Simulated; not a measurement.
# The 1T-HfS2 monolayer between two gates

Aim: charge, voltage and capacitance of the 1T-HfS2 monolayer in a field-effect set-up.

Calculated with an electronic-structure code; plane-wave DFT, PBE-D3(BJ), built-in PAW, in the first sound run; inputs show where later runs differ.

## Step 1: Set-up

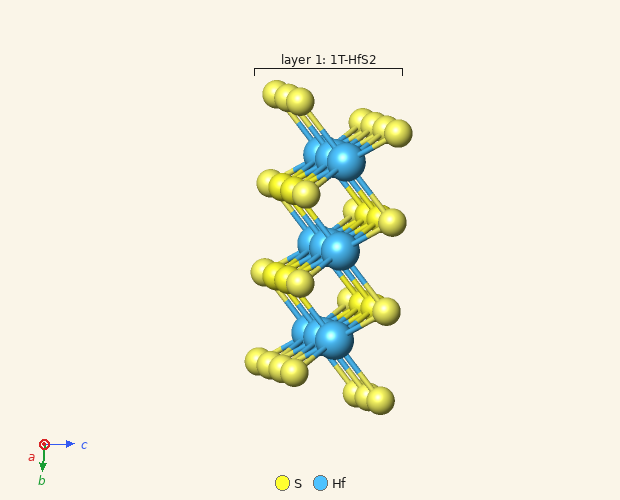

Start, viewed from the side, with the c axis across the page; sulfur yellow, hafnium blue. 2×2×1 cells are drawn. Some periodic images of atoms are drawn too.

The cell holds 3 atoms: 2 S and 1 Hf. Its edges and angles: a = 3.640 Å, b = 3.640 Å, c = 37.412 Å, α = 90.0°, β = 90.0°, γ = 120.0°. Vacuum lies along c.

## Step 2: Relaxation

The starting cell is a guess, so the in-plane lattice and the atoms are relaxed first, with the slab cut off from its images along the normal.

input.yaml reads:

```yaml
crystal:
  lattice:
    - [3.64, 0.0, 0.0]
    - [-1.82, 3.1523324698, 0.0]
    - [0.0, 0.0, 37.4121591923]
  atoms:
    - { symbol: S, position: [0.6666666667, 0.3333333333, 0.4570706521] }
    - { symbol: Hf, position: [0.0, 0.0, 0.5] }
    - { symbol: S, position: [0.3333333333, 0.6666666667, 0.5429293479] }
  periodic: [true, true, false]
kpoints:
  mp_grid: { grid: [12, 12, 1] }
hamiltonian:
  xc: pbe
  dispersion: d3bj
scf:
  occupations: { method: fermi_dirac, width: 0.05 }
  convergence: { dr2_threshold: 1.0e-09 }
relax:
  f_tol: 0.004
  max_steps: 90
  cell: {}
output:
  write_potential: true
  write_density: true
  volumetric_format: npy
```

Command:

```console
> dft run input.yaml --threads 4 --pin off --max-ram 8192MiB --backend cpu --events-out ev --progress --plain --runs-dir out
```

Numbers of over 12 decimals in the logs are rounded to 6 here.

Log:

```text
Warning: relax.cell: scf.convergence.dr2_threshold = 1e-9 eV is looser than the 1.71859545474e-10 eV advised for a relaxation that steers and ends on the stress (1e-10 eV for each atom of the cell: 3, times the square of relax.cell.stress_2d_tol = 0.05 N/m over 13.2 Å (the atoms' height at the walk's start and 5 Å past either face), 3.784e-2 GPa, over a crystal's default 0.05). What an SCF threshold leaves in a stress goes as its square root, and in the free energy as the threshold itself, and one threshold admits the most on a small cell: [figures from the program's tests cut] Set scf.convergence.dr2_threshold to 1.71859545474e-10 eV or tighter. [rest of the remark cut]
Engine: dft, x86_64-unknown-linux-gnu
Pseudopotentials: kind: paw
Pseudopotential: S, paw, valence charge 6, recommended cutoff 420 eV (normal), S.paw
Pseudopotential: Hf, paw, valence charge 26, recommended cutoff 420 eV (normal), Hf.paw
Functional definition: PBE
  parameter kappa = 0.804
  parameter beta = 0.066725
  exchange = pbe_x(kappa = kappa, mu = beta*pi^2/3)
  correlation = pbe_c(beta = beta)
Crystal: 3 atoms, lattice volume = 429.285 Å³
Basis set: ecut = 420 eV, 8285 PW (Γ), exchange–correlation on 50×50×512 points (8 copies of the dense FFT grid, shifted against one another)
Bands: 23, of which v1, the nominal top of the filled ones, is band 19 counted from 1 (18 counted from 0)
Symmetry: 12 space group operations
Space group: P-3m1 (ITA 164), of the structure as read, at distance tolerance 7.5e-5 Å
k-points: 19 of 144
Non-local potential: S, projectors of the file, l = 0: 2, l = 1: 2, l = 2: 2
Non-local potential: Hf, projectors of the file, l = 0: 3, l = 1: 2, l = 2: 2, l = 3: 3
PAW form: soft (Blöchl's): semilocal exchange-correlation on the pseudo side does not see the compensation charge
PAW one-centre angular grid: S, 110 points (default); XC on 64 Gauss nodes
PAW one-centre angular grid: Hf, 590 points (default); XC on 64 Gauss nodes
Initial density: superposition of atomic densities (neutral atoms: chi_scale 0, normalization atom), corrected by the library's trained network
Initial wavefunctions: pseudopotential atomic-orbital guess
Functional: x = pbe(κ = 0.804, μ = 0.219515), c = pbe(β = 0.066725)
SCF iter   1: F=—  HF=-17530.590212 eV  |F-HF|=—  |Δ(HF+E_count)|=         —  Δρ=6.09e-4  dr2=3.20e-3  ethr=1.77e-3  ⟨swp⟩=12.8  Hψ=3061  notcnv=0
preconditioner: auto → Resta (q_TF=auto, 1.821 Å⁻¹)  ε∞=1.7  [insulator: Δε(μ)=0.826 eV  Ē_g=11.504 eV  σ=0.050 eV  W_gap=1.00  n_scr=20 (ndim 8)  ℏωp=9.8 eV  f_vac=0.816  D(μ)=0.00/eV (n_scr^D=0)  ε∞_Penn≈1.7  vacuum switching on, ρ_ref=9.6e-3 e/Å³]
SCF iter   2: F=—  HF=-17530.592026 eV  |F-HF|=—  |Δ(HF+E_count)|=   1.81e-3  Δρ=4.07e-4  dr2=9.61e-4  ethr=8.43e-6  ⟨swp⟩=3.6  Hψ=1393  notcnv=0
SCF iter   3: F=—  HF=-17530.592333 eV  |F-HF|=—  |Δ(HF+E_count)|=   3.08e-4  Δρ=2.01e-4  dr2=3.98e-4  ethr=2.53e-6  ⟨swp⟩=3.5  Hψ=835  notcnv=0
SCF iter   4: F=—  HF=-17530.592558 eV  |F-HF|=—  |Δ(HF+E_count)|=   2.25e-4  Δρ=6.67e-5  dr2=1.58e-5  ethr=1.05e-6  ⟨swp⟩=2.8  Hψ=705  notcnv=0
SCF iter   5: F=—  HF=-17530.592752 eV  |F-HF|=—  |Δ(HF+E_count)|=   1.94e-4  Δρ=1.44e-5  dr2=8.38e-7  ethr=4.17e-8  ⟨swp⟩=3.5  Hψ=1037  notcnv=0
SCF iter   6: F=—  HF=-17530.592846 eV  |F-HF|=—  |Δ(HF+E_count)|=   9.43e-5  Δρ=3.78e-6  dr2=5.25e-8  ethr=2.20e-9  ⟨swp⟩=3.1  Hψ=901  notcnv=0
SCF iter   7: F=—  HF=-17530.592846 eV  |F-HF|=—  |Δ(HF+E_count)|=   1.27e-7  Δρ=8.85e-7  dr2=2.83e-9  ethr=1.38e-10  ⟨swp⟩=3.1  Hψ=1062  notcnv=0
SCF iter   8: F=—  HF=-17530.592846 eV  |F-HF|=—  |Δ(HF+E_count)|=   1.67e-8  Δρ=5.47e-7  dr2=1.02e-9  ethr=2.63e-12  ⟨swp⟩=11.9  Hψ=3881  notcnv=0
SCF iter   9: F=-17530.592846 eV  HF=-17530.592846 eV  |F-HF|=2.44e-10  |Δ(HF+E_count)|=   6.22e-9  Δρ=9.65e-8  dr2=3.30e-11  ethr=2.63e-12  ⟨swp⟩=9.7  Hψ=2917  notcnv=0
SCF 1 converged in 9 iterations: F = -17530.592846 eV  dr2 = 3.30e-11
  greatest PAW one-centre occupation: 0.999 electrons in one spin orbital (limit 2), on the Hf atom at site 1 (counted from 0), in its partial waves of l = 0
relax step   1: F+E_penalty+E_count = -17530.59284614 eV  Δ(F+E_penalty+E_count) = +0.000e0 eV  max|allowed force component| = 1.748e0 eV/Å  Δτ_max = 0.0000 Å  P = -3.972 N/m  Ω = 429.285 Å³  fix = [c, alpha, beta]  reactions: c +0.000 N/m  (9 SCF iters, accepted)
Crystal: 3 atoms, lattice volume = 426.269 Å³
Basis set: ecut = 420 eV, 8201 PW (Γ), exchange–correlation on 50×50×512 points (8 copies of the dense FFT grid, shifted against one another)
Initial density: handed on by an earlier stage of this run
Initial wavefunctions: those handed on with the density
iter 1 solved again at ethr=7.19e-4 eV; its pass at ethr=3.10e-3 eV (dr2=2.73e-1 eV) is discarded
SCF iter   1: F=—  HF=-17530.940032 eV  |F-HF|=—  |Δ(HF+E_count)|=         —  Δρ=4.58e-3  dr2=3.33e-1  ethr=7.19e-4  ⟨swp⟩=2.0  Hψ=3781  notcnv=0
eigensolver tolerance schedule calibrated: the retry pair's looser diagonalisation under-reported the residual by θ = 0.18 (0.29/decade); ethr = c·dr2/N_el runs at the constant in force after the calibration composes with the one it found (an armed cap, an earlier calibration), c = 1.2e-2
preconditioner: auto → Resta (q_TF=auto, 1.824 Å⁻¹)  ε∞=1.7  [insulator: Δε(μ)=1.233 eV  Ē_g=11.744 eV  σ=0.050 eV  W_gap=1.00  n_scr=20 (ndim 8)  ℏωp=9.9 eV  f_vac=0.827  D(μ)=0.00/eV (n_scr^D=0)  ε∞_Penn≈1.7  vacuum switching on, ρ_ref=1.0e-2 e/Å³]
SCF iter   2: F=—  HF=-17530.883735 eV  |F-HF|=—  |Δ(HF+E_count)|=   5.63e-2  Δρ=2.63e-3  dr2=8.11e-2  ethr=1.08e-4  ⟨swp⟩=5.3  Hψ=1434  notcnv=0
SCF iter   3: F=—  HF=-17530.865198 eV  |F-HF|=—  |Δ(HF+E_count)|=   1.85e-2  Δρ=9.43e-4  dr2=3.85e-3  ethr=2.62e-5  ⟨swp⟩=3.6  Hψ=1157  notcnv=0
SCF iter   4: F=—  HF=-17530.864415 eV  |F-HF|=—  |Δ(HF+E_count)|=   7.83e-4  Δρ=2.93e-4  dr2=2.99e-4  ethr=1.25e-6  ⟨swp⟩=3.9  Hψ=1184  notcnv=0
SCF iter   5: F=—  HF=-17530.864362 eV  |F-HF|=—  |Δ(HF+E_count)|=   5.30e-5  Δρ=9.58e-5  dr2=2.88e-5  ethr=9.66e-8  ⟨swp⟩=3.3  Hψ=1034  notcnv=0
SCF iter   6: F=—  HF=-17530.864443 eV  |F-HF|=—  |Δ(HF+E_count)|=   8.08e-5  Δρ=2.31e-5  dr2=1.80e-6  ethr=9.31e-9  ⟨swp⟩=3.3  Hψ=1073  notcnv=0
SCF iter   7: F=—  HF=-17530.864443 eV  |F-HF|=—  |Δ(HF+E_count)|=   7.77e-7  Δρ=3.06e-6  dr2=2.92e-8  ethr=5.82e-10  ⟨swp⟩=3.3  Hψ=1029  notcnv=0
SCF iter   8: F=—  HF=-17530.864443 eV  |F-HF|=—  |Δ(HF+E_count)|=   4.07e-8  Δρ=7.89e-7  dr2=2.45e-9  ethr=9.44e-12  ⟨swp⟩=3.5  Hψ=1173  notcnv=0
SCF iter   9: F=-17530.864443 eV  HF=-17530.864443 eV  |F-HF|=2.40e-10  |Δ(HF+E_count)|=   1.22e-9  Δρ=8.95e-8  dr2=2.34e-11  ethr=1.00e-12  ⟨swp⟩=11.6  Hψ=3625  notcnv=0
SCF 2 converged in 9 iterations: F = -17530.864443 eV  dr2 = 2.34e-11
relax step   2: F+E_penalty+E_count = -17530.86444347 eV  Δ(F+E_penalty+E_count) = -2.716e-1 eV  max|allowed force component| = 4.929e-1 eV/Å  Δτ_max = 0.1950 Å  P = +0.926 N/m  Ω = 426.269 Å³  energy of the carried Pulay correction = +5.897e-5 eV  fix = [c, alpha, beta]  reactions: c +0.000 N/m  (9 SCF iters, accepted)
Crystal: 3 atoms, lattice volume = 426.021 Å³
Basis set: ecut = 420 eV, 8189 PW (Γ), exchange–correlation on 50×50×512 points (8 copies of the dense FFT grid, shifted against one another)
iter 1 solved again at ethr=4.51e-5 eV; its pass at ethr=3.10e-3 eV (dr2=1.71e-2 eV) is discarded
SCF iter   1: F=—  HF=-17530.887860 eV  |F-HF|=—  |Δ(HF+E_count)|=         —  Δρ=1.05e-3  dr2=1.74e-2  ethr=4.51e-5  ⟨swp⟩=2.7  Hψ=3078  notcnv=0
preconditioner: auto → Resta (q_TF=auto, 1.824 Å⁻¹)  ε∞=1.7  [insulator: Δε(μ)=1.263 eV  Ē_g=11.694 eV  σ=0.050 eV  W_gap=1.00  n_scr=20 (ndim 8)  ℏωp=9.9 eV  f_vac=0.822  D(μ)=0.00/eV (n_scr^D=0)  ε∞_Penn≈1.7  vacuum switching on, ρ_ref=9.9e-3 e/Å³]
SCF iter   2: F=—  HF=-17530.885147 eV  |F-HF|=—  |Δ(HF+E_count)|=   2.71e-3  Δρ=6.38e-4  dr2=5.26e-3  ethr=4.51e-5  ⟨swp⟩=3.0  Hψ=797  notcnv=0
SCF iter   3: F=—  HF=-17530.883995 eV  |F-HF|=—  |Δ(HF+E_count)|=   1.15e-3  Δρ=2.27e-4  dr2=2.40e-4  ethr=1.38e-5  ⟨swp⟩=3.1  Hψ=831  notcnv=0
SCF iter   4: F=—  HF=-17530.883942 eV  |F-HF|=—  |Δ(HF+E_count)|=   5.30e-5  Δρ=7.22e-5  dr2=2.05e-5  ethr=6.32e-7  ⟨swp⟩=3.2  Hψ=982  notcnv=0
SCF iter   5: F=—  HF=-17530.884032 eV  |F-HF|=—  |Δ(HF+E_count)|=   9.00e-5  Δρ=2.67e-5  dr2=2.04e-6  ethr=5.41e-8  ⟨swp⟩=2.9  Hψ=1006  notcnv=0
SCF iter   6: F=—  HF=-17530.884130 eV  |F-HF|=—  |Δ(HF+E_count)|=   9.77e-5  Δρ=4.86e-6  dr2=8.25e-8  ethr=5.38e-9  ⟨swp⟩=3.4  Hψ=1081  notcnv=0
SCF iter   7: F=—  HF=-17530.884130 eV  |F-HF|=—  |Δ(HF+E_count)|=   2.36e-8  Δρ=1.05e-6  dr2=4.52e-9  ethr=2.17e-10  ⟨swp⟩=3.0  Hψ=949  notcnv=0
SCF iter   8: F=-17530.884130 eV  HF=-17530.884130 eV  |F-HF|=6.04e-10  |Δ(HF+E_count)|=   3.67e-9  Δρ=3.34e-7  dr2=5.11e-10  ethr=2.63e-12  ⟨swp⟩=12.7  Hψ=3866  notcnv=0
SCF 3 converged in 8 iterations: F = -17530.884130 eV  dr2 = 5.11e-10
relax step   3: F+E_penalty+E_count = -17530.88412969 eV  Δ(F+E_penalty+E_count) = -1.969e-2 eV  max|allowed force component| = 4.315e-2 eV/Å  Δτ_max = 0.0444 Å  P = -0.324 N/m  Ω = 426.021 Å³  energy of the carried Pulay correction = +6.384e-5 eV  fix = [c, alpha, beta]  reactions: c -0.000 N/m  (8 SCF iters, accepted)
[...]
relax step   4: F+E_penalty+E_count = -17530.88464468 eV  Δ(F+E_penalty+E_count) = -5.150e-4 eV  max|allowed force component| = 2.376e-3 eV/Å  Δτ_max = 0.0008 Å  P = -0.080 N/m  Ω = 424.687 Å³  energy of the carried Pulay correction = +9.006e-5 eV  fix = [c, alpha, beta]  reactions: c -0.000 N/m  (7 SCF iters, accepted)
[...]
relax step   5: F+E_penalty+E_count = -17530.88469779 eV  Δ(F+E_penalty+E_count) = -5.312e-5 eV  max|allowed force component| = 9.848e-4 eV/Å  Δτ_max = 0.0009 Å  P = -0.000 N/m  Ω = 424.058 Å³  energy of the carried Pulay correction = +1.025e-4 eV  fix = [c, alpha, beta]  reactions: c -0.000 N/m  (6 SCF iters, accepted)
Initial wavefunctions: pseudopotential atomic-orbital guess (no wavefunctions were taken with the density)
iter 1 solved again at ethr=5.10e-8 eV; its pass at ethr=3.10e-3 eV (dr2=1.94e-5 eV) is discarded
SCF iter   1: F=—  HF=-17530.884401 eV  |F-HF|=—  |Δ(HF+E_count)|=         —  Δρ=4.38e-6  dr2=1.39e-8  ethr=5.10e-8  ⟨swp⟩=6.7  Hψ=5639  notcnv=0
SCF iter   2: F=—  HF=-17530.884587 eV  |F-HF|=—  |Δ(HF+E_count)|=   1.86e-4  Δρ=2.86e-6  dr2=1.44e-8  ethr=3.65e-11  ⟨swp⟩=5.1  Hψ=1592  notcnv=0
SCF iter   3: F=—  HF=-17530.884587 eV  |F-HF|=—  |Δ(HF+E_count)|=   1.75e-9  Δρ=1.43e-6  dr2=2.18e-9  ethr=3.65e-11  ⟨swp⟩=2.2  Hψ=791  notcnv=0
SCF iter   4: F=—  HF=-17530.884587 eV  |F-HF|=—  |Δ(HF+E_count)|=   3.38e-9  Δρ=5.46e-7  dr2=1.71e-9  ethr=2.63e-12  ⟨swp⟩=18.3  Hψ=4265  notcnv=0
SCF iter   5: F=-17530.884587 eV  HF=-17530.884587 eV  |F-HF|=1.09e-11  |Δ(HF+E_count)|=  6.91e-11  Δρ=1.70e-7  dr2=2.57e-11  ethr=2.63e-12  ⟨swp⟩=7.7  Hψ=3040  notcnv=0
SCF 6 converged in 5 iterations: F = -17530.884587 eV  dr2 = 2.57e-11
relax step   6: F+E_penalty+E_count = -17530.88458685 eV  Δ(F+E_penalty+E_count) = +1.109e-4 eV  max|allowed force component| = 1.041e-3 eV/Å  Δτ_max = 0.0000 Å  P = +0.001 N/m  Ω = 424.058 Å³  fix = [c, alpha, beta]  reactions: c +0.000 N/m  stress off target by 1.25e-3 N/m on what of the cell is left free  SCF on the basis re-selected at this cell (its energy is not comparable with the rows above)  (5 SCF iters)
basis re-selected at this cell: Δ(F+E_penalty+E_count) = +1.109e-4 eV, ΔP = +0.001 N/m vs the last step (what re-selecting the basis moved, of the pressure what is left beyond the Pulay correction that the steps carried, after the strain that the cell walked since its last selection, with what the two solves' SCF thresholds leave and, on support functions, any second-order correction that the steps lacked; it is no m [...]
WARN: The output density's exchange-correlation potential varies sharply where the density is thin. Do not read a vacuum level from v_tot or v_xc, or from such a field of the output density. On a cell that repeats whose density bears no net charge and no dipole along the vacuum's axis use v_es (v_loc + v_h of the components); under efield.dipole_correction with no amplitude use v_es + v_field, which holds any externa [...]
SCF converged after 5 iterations
Free energy (F): -17530.884587 eV
Harris-Foulkes:  -17530.884587 eV  (|F-HF|=1.09e-11)
Internal energy: -17530.884586 eV  (E = F + TS)
E sigma→0 (E₀):  -17530.884587 eV
Entropy (-TS):   -0.000000 eV (-0.000 meV/atom)
Fermi energy:    -5.755709 eV
--- Per-component energies (eV) ---
  E_band       = -789.522889
  E_kinetic    = 634.100720
  E_local      = -101475.995935  (includes V_loc(G=0)·N_el)
  E_nonlocal   = -1186.862196
  E_hartree    = 50132.320115
  E_xc         = -493.947966
  E_vxc        = -440.554859  (∫ρ·V_xc dr)
  E_paw        = -8127.416218  (= ΣΔE_a)
  E_vpaw       = 1415.148939  (= ΣTr[D̂ρ^β])
  E_aug_tail   = 0.000002  (compensation charges beyond the density's cutoff)
  E_ewald      = 42987.602182
  E_disp       = -0.685292  (pairwise vdW)
  E_smearing   = -0.000000  (= −TS)
  E_closure    = 0.000000  (closes the sum)
  Σ components = -17530.884587   (vs F -17530.884587, Δ=0.00e0)
--- Forces (eV/Å), atoms counted from 1 ---
  atom   1  S      0.00000000     0.00000000    -0.00104107
  atom   2  Hf    -0.00000000     0.00000000     0.00000000
  atom   3  S      0.00000000    -0.00000000     0.00104107
  max |Σ_I F_I| component: 9.25e-18 eV/Å
--- 2D stress c σ (N/m, compression-positive) ---
        0.001252      -0.000000      -0.000000
        0.000000       0.001252      -0.000000
       -0.000000      -0.000000       0.000000
  P = ½ c Tr σ = 0.0013 N/m
--- Band table (eV; the first three rows and the last of 19) ---
  k-point 0: bands = [... 15 lower, -8.9555, -7.2646, -6.3363, -6.3363, -4.2792, -4.2792, -3.5751, -1.0284]
  k-point 1: bands = [... 15 lower, -8.9131, -7.0920, -6.8523, -6.5393, -4.2556, -4.0247, -3.4172, -1.1009]
  k-point 2: bands = [... 15 lower, -8.8102, -7.8613, -6.9239, -6.8613, -4.4230, -3.5027, -3.0509, -1.4551]
  k-point 18: bands = [... 15 lower, -9.8013, -8.2388, -8.2388, -8.1573, -3.5145, -2.7231, -2.7231, -0.3979]
  the weakly bound empty levels are not read free of the cell's end (no_gap_told)
--- Relaxed structure (5 steps of the walk, 5 accepted, 1 SCFs on fresh bases) ---
  F+E_penalty+E_count = -17530.88458685 eV   max|allowed force component| = 1.041e-3 eV/Å   (the final SCF, on the basis selected at the relaxed cell)
  cell:  # Å, volume = 424.0584 Å³
    - [3.617772, 0.0, 0]
    - [-1.808886, 3.133082, 0]
    - [0, 0, 37.4121591923]
  atoms:
    - { symbol: S, position: [0.666667, 0.333333, 0.461094] }
    - { symbol: Hf, position: [0, 0, 0.5] }
    - { symbol: S, position: [0.333333, 0.666667, 0.538906] }
```

Wall time 80 s (4 threads of Intel Xeon at 2.50GHz (Skylake/Cascade Lake), shared host); peak memory 0.81 GiB.

Step by step:

```csv
step,energy less that of the first step (eV),largest force component (eV/Å),volume (Å³)
1,0.0000,1.7485,429.29
2,-0.2716,0.4929,426.27
3,-0.2913,0.0432,426.02
4,-0.2918,0.0024,424.69
5,-0.2919,0.0010,424.06
6*,-0.2917,0.0010,424.06
```

Relaxation steps marked * repeat the geometry before them on a plane-wave basis chosen anew for their cell, so energy and pressure can jump there.

Forces are held to the 12 operations that the run works with; a distortion that breaks them can't arise in this run.

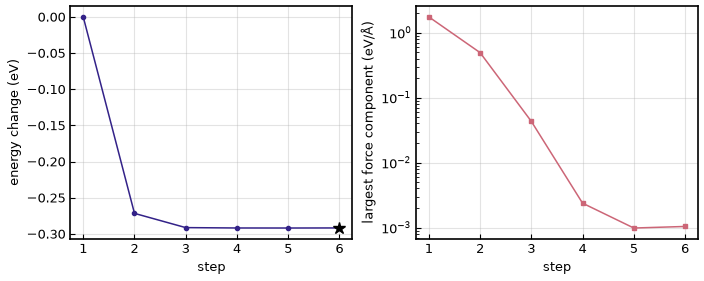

Energy and largest force along the relaxation. Stars mark steps on a basis chosen anew.

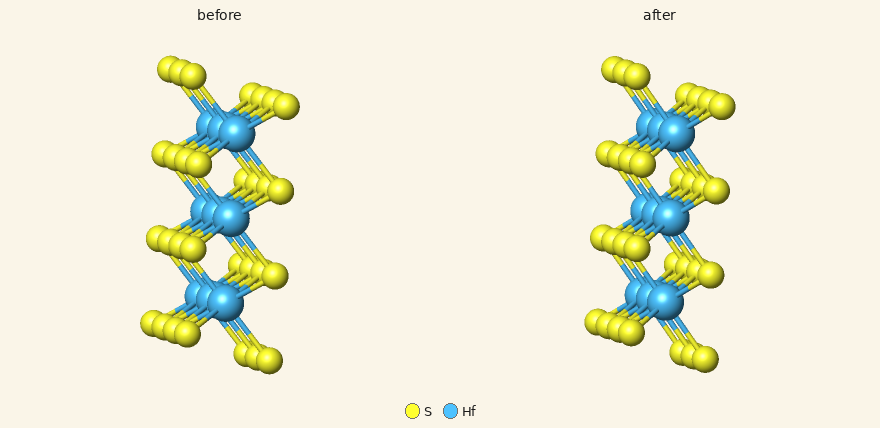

Before and after, at one scale.

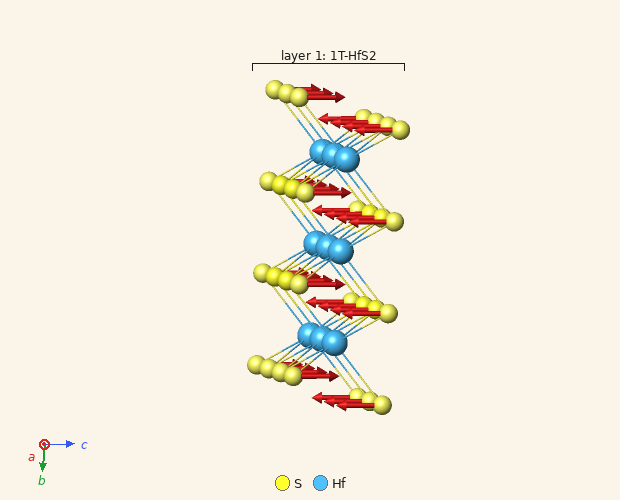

Displacements in the relaxation, exaggerated, measured against the changing cell; the longest in the cell stands for 0.15 Å. 2×2×1 cells are drawn. Some periodic images of atoms are drawn too.

```csv
cell as run,before,after,change
a (Å),3.640,3.618,-0.6 %
b (Å),3.640,3.618,-0.6 %
```

The atoms that moved most (Å, along periodic axes as changes of fractional coordinates times the final cell, across vacuum about the mean position):

```csv
atom,dx,dy,dz,length
S1,0.000,0.000,0.151,0.151
S3,0.000,0.000,-0.151,0.151
```

The relaxed structure:

```cif
data_structure
_symmetry_space_group_name_H-M 'P 1'
_symmetry_Int_Tables_number 1
_cell_length_a 3.6178
_cell_length_b 3.6178
_cell_length_c 37.4122
_cell_angle_alpha 90.000
_cell_angle_beta 90.000
_cell_angle_gamma 120.000
_cell_volume 424.06
loop_
_atom_site_label
_atom_site_type_symbol
_atom_site_fract_x
_atom_site_fract_y
_atom_site_fract_z
_atom_site_occupancy
S1 S 0.66667 0.33333 0.46109 1
Hf2 Hf 0.00000 0.00000 0.50000 1
S3 S 0.33333 0.66667 0.53891 1
```

The lattice constant a goes from 3.640 to 3.618 Å.

(Continued in part 2 of 3.)

[Logs are printed without paths, hosts, clocks, repeated set-up lines and the standing remarks that a program may print on its own settings, such as how far it seeks lower states.]

[Hosts, paths, dates, database ids (printed as entryN), source tags and the programs' standing remarks are cut or masked in the printed files.]

[Maps of the electrostatic potential energy from the program leave out the sawtooth potential of an applied field or a dipole correction, so their vacuum need not be flat; planar profiles and work functions include it.]
